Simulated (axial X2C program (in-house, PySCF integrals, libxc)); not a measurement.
## Relativistic diatomic calculation, with input and output: NbSr

NbSr, single determinant with Ω = 1/2. Level asked for: PBE0, two-component X2C with atomic mean-field Coulomb and Gaunt terms, Nb dyall-cv3z, Sr dyall-cv3z (cores contracted) (axial X2C program (in-house, PySCF integrals, libxc)).

**The input**
```
{"zs": [41, 38], "q": 0, "bas": ["dyall-cv3z", "dyall-cv3z"], "levels": ["PBE0", "HF", "BP86"], "cc": true, "r0": 3.32, "thr": -1.0, "nmax": 90, "npts": 10, "nst": 2, "ntry": 6}
```

The line is the task of a batch: nuclear charges, charge, bases, the levels to run, a first guess of the distance and further settings. This report covers PBE0 with spin-orbit coupling. The log is that of the reference distance 3.321 Å.

Launched within a batch (the task file carries these settings):
```bash
python <driver script> task.json out
```

**Log**
```
two-component X2C + atomic mean field  PBE0
basis functions 287  fitting functions 1385  grid points 5809
iter        total energy     max residual
   1      -6995.405018535     1.31e-01
   2      -6995.405650511     9.09e-05
   3      -6995.405650710     3.25e-05
   4      -6995.405650710     2.11e-05
   5      -6995.405650721     7.93e-06
   6      -6995.405650721     9.06e-06
converged
one-electron -10158.51003848  Coulomb 3143.06184462  exact exchange -55.41522384  xc functional -169.72312958  nuclear repulsion 248.25597549  atomic mean-field constant -3.07507894
```

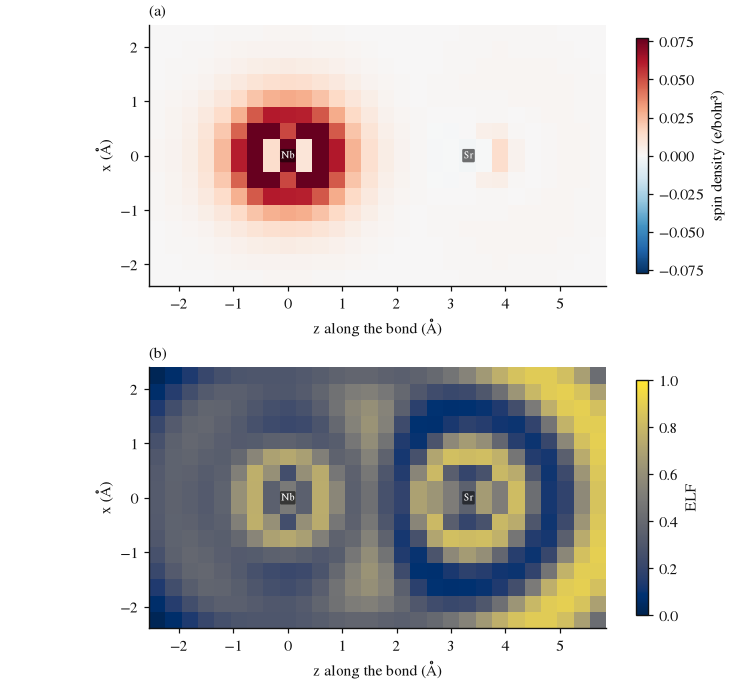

Fig. 1: (a) spin density; (b) electron localisation function, in a plane that holds the axis, at 3.32 Å, on points 0.3 Å apart (one half computed, the other mirrored); the structure near the nuclei is finer than these points.

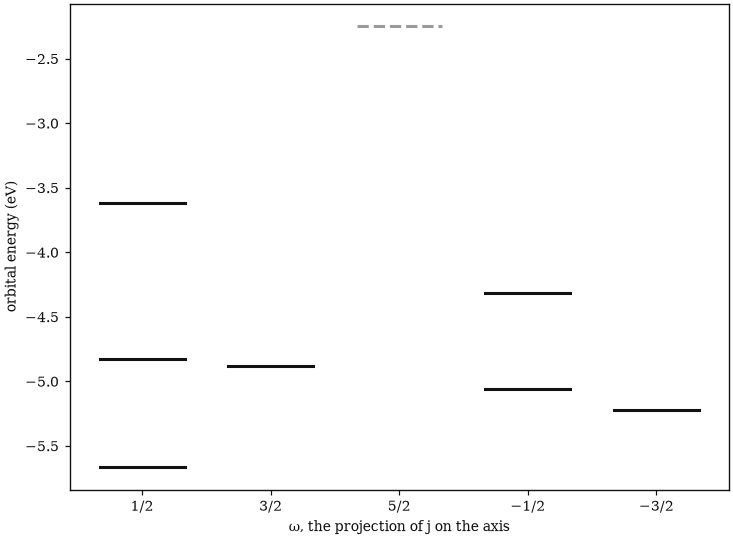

Fig. 2: Orbital energies near the frontier at 3.32 Å, filled (solid) and empty (dashed). The highest filled spinor (1/2; 44 % Sr s, 22 % Sr p) lies at −3.62 eV, the lowest empty one (5/2; 99 % Nb d) at −2.25 eV.

**What the run reported**

- outcome: not converged in a step after the SCF shown
- hardware: 1 thread of Intel Xeon (Sapphire Rapids), 64 GiB of memory available, shared host
- wall time: 18 s
- peak memory: 0.7 GiB

**Diagnosis**

The SCF whose log is shown converged, but a later step did not. The run therefore gave no full result.
